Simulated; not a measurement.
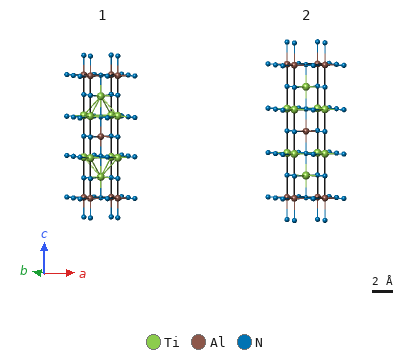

Two geometries of a crystal of Ti$_{2}$AlN$_{3}$ (a generated structure, set up in I4/mmm) (coarse preliminary run), drawn at one scale. One is the start of a relaxation, the other its converged end. Style: ball-and-stick. Shown: the conventional cell (2 times the calculation's cell), from a free direction. Lengths and directions refer to the drawn axes.

All numbers below come from DFT PBE, scalar-relativistic, plane waves, PAW. (plane-wave cutoff 420 eV; k-point mesh 8 × 8 × 8; occupations gaussian; smearing width 0.1 eV; collinear spin; cell and atoms relaxed; force threshold 0.04 eV/Å; at most 70 steps)

### Which of the two is the end point?

Structure 1 is the relaxed one. After 5 accepted moves (7 points after the start) the energy has fallen by 3.424 eV per cell of the calculation. The largest force component goes from 0.77 to 0.0032 eV/Å. Pressure: −41.27 GPa at the start and −0.03 GPa at the end. At 2 points the geometry stayed and the basis and grid were re-selected for the new cell (energy shift of 16.2 meV per cell of the calculation at most each time). The largest moves relative to the cell, 0.085 Å, are those of N atoms. Largest moves by element: N 0.085 Å, Ti 0.054 Å. Al stays in place. Cell: a = b 3.282 → 2.946 Å (−10.2 %), c 13.925 → 12.814 Å (−8.0 %). Volume −25.9 %. Among the contacts that change: Ti–Ti 3.282 → 2.906 Å, Ti–Ti 3.282 → 2.946 Å, Al–N 2.321 → 2.051 Å, Al–N 2.321 → 2.083 Å. Bond angles that change, for instance: N–Ti–N 180.0° → 172.3°, Ti–N–Ti 180.0° → 172.3°, N–Ti–N 90.0° → 86.2°. The space group stays I4/mmm (No. 139). The program noted that the starting moments weren't kept.

The PBE cell relaxation behind this (6 atoms in its input) took 4.6 min (wall time) on one thread of Intel Xeon at 2.5 GHz (Skylake/Cascade Lake), with a peak memory of 0.52 GiB. Launch command: `dft run input.yaml --threads 1 --pin off --max-ram 2560MiB --backend cpu --events-out ev --progress --plain --runs-dir out`. The host was shared, and the program was a development build.
